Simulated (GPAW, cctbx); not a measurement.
# Convergence of structure factors with the k-point mesh: ScPd₃

ScPd₃ (space group Pm3̄m, No. 221), a = 4.002 Å. Three structure factors of the conventional cell, by PBE in GPAW, with meshes from 2 × 2 × 2 to 6 × 6 × 6 at a cutoff of 450 eV. The geometry is the one relaxed with PBE.

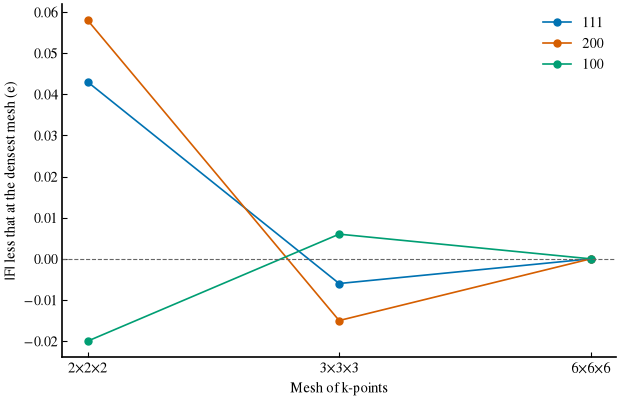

At 2 × 2 × 2 the worst of the three is off by 0.058 e from the last run. From 3 × 3 × 3 on, all three stay within 0.02 e of it. Bonding changes these structure factors by 0.89, 0.71 and 0.23 e.

Unless a measurement is named, the values are calculated.

Run times and hardware (ScPd3), on shared hosts:

| program | run | level | atoms | k-mesh | cutoff | hardware | runs | wall time |
| --- | --- | --- | --- | --- | --- | --- | --- | --- |
| GPAW | SCF and density | PBE | 4 | 6×6×6 | 450 eV | 4 MPI ranks of Arm Neoverse N1 | 1 | 22 s |
| cctbx | structure factors | – | – | – | – | 1 thread of Arm Neoverse N1 | 3 | 0.41 to 0.49 s each |
| GPAW | SCF and density | PBE | 4 | 2×2×2 | 450 eV | 4 MPI ranks of Arm Neoverse N1 | 1 | 12 s |
| GPAW | SCF and density | PBE | 4 | 3×3×3 | 450 eV | 4 MPI ranks of Arm Neoverse N1 | 1 | 12 s |

Each time is that of one step. Some steps read the files of earlier runs, which need not all be listed here.
